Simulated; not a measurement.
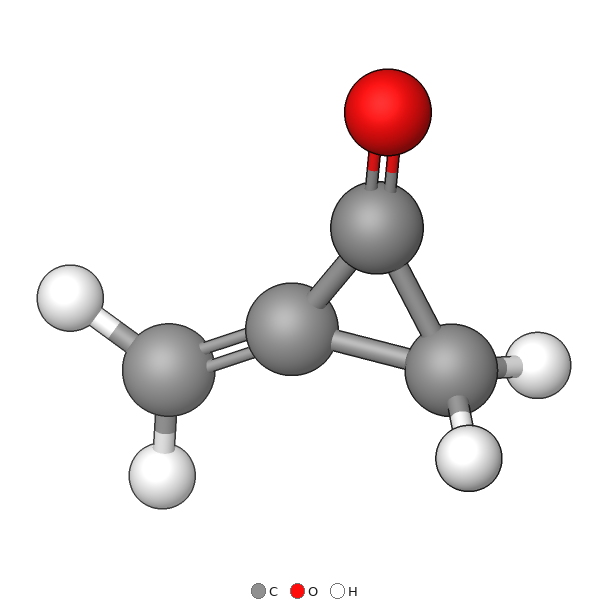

The picture shows the input geometry.

The calculation was set up as follows.

```yaml
crystal:
  periodic: [false, false, false]
  atoms:
    - {symbol: C, position_ang: [-1.108200, 1.016718, -0.503147]}
    - {symbol: C, position_ang: [-0.111289, 0.260462, -0.082738]}
    - {symbol: C, position_ang: [0.340839, -1.132844, 0.287801]}
    - {symbol: C, position_ang: [1.233018, 0.061952, 0.343503]}
    - {symbol: O, position_ang: [2.320192, 0.488248, 0.587745]}
    - {symbol: H, position_ang: [-0.972298, 2.083276, -0.646167]}
    - {symbol: H, position_ang: [-2.087180, 0.599326, -0.717303]}
    - {symbol: H, position_ang: [0.489438, -1.860058, -0.509643]}
    - {symbol: H, position_ang: [-0.016019, -1.563382, 1.222749]}
basis:
  gaussian: {orbitals: "6-31G*"}
hamiltonian: {xc: {name: PBE}}
md: {timestep: 2 fs, n_steps: 20, ensemble: nvt_langevin, temperature: 300, initial_velocities: maxwell_boltzmann, friction: 0.01, seed: 706}
```

Command:

```sh
dft run in.yaml --threads 2 --pin off --events-out ev --progress --plain --max-ram 4352MiB
```

What the program printed (its end):

```
mean field -6249.60319065 eV, -229.6686811232 hartree, gradient 2.4e-5 eV, S^2 0.000000; 1 other end points of the search recorded, 0 dependent functions left out
the calculation of the forces begins
reference -6249.60320977 eV, -229.6686818258 hartree; 18, 18 occupied and 65, 65 virtual orbitals, 963 factors
md step    20: t =    40.00 fs  T =   190.1 K  F+E_penalty+E_count = -6249.60319065 eV  E_kin = 0.221150 eV  (51 SCF iters)
Total energy: -6249.60320977 eV, -229.6686818258 hartree
Atom 0 at    -1.008580     1.232530    -0.398550 Å, force    -1.626803     2.108164    -1.261502 eV/Å
Atom 1 at    -0.085218     0.364561    -0.091344 Å, force    -0.030159    -1.514715     0.154336 eV/Å
Atom 2 at     0.303273    -1.124018     0.113494 Å, force    -0.429408     1.118759     0.164299 eV/Å
Atom 3 at     1.167348     0.040543     0.422499 Å, force     2.034404     0.602571     0.905324 eV/Å
Atom 4 at     2.269935     0.446713     0.762196 Å, force    -0.147425    -0.281798     0.057695 eV/Å
Atom 5 at    -0.832839     2.327405    -0.397926 Å, force     0.261119    -0.340885     0.333996 eV/Å
Atom 6 at    -1.981697     1.014707    -0.860820 Å, force    -0.027345    -0.475999     0.279817 eV/Å
Atom 7 at     0.597414    -1.661857    -0.745690 Å, force     0.388103    -0.902581    -1.456200 eV/Å
Atom 8 at    -0.199696    -1.747335     0.827989 Å, force    -0.422486    -0.313516     0.822236 eV/Å
Dipole moment:    -0.579078    -0.122445    -0.219247 e Å
```

The calculation finished and met its thresholds.

The calculation behind this (9 atoms in its input) took 27 s on 2 threads of Arm Neoverse V1. The host was shared, so the time is rough. The program was a development build.
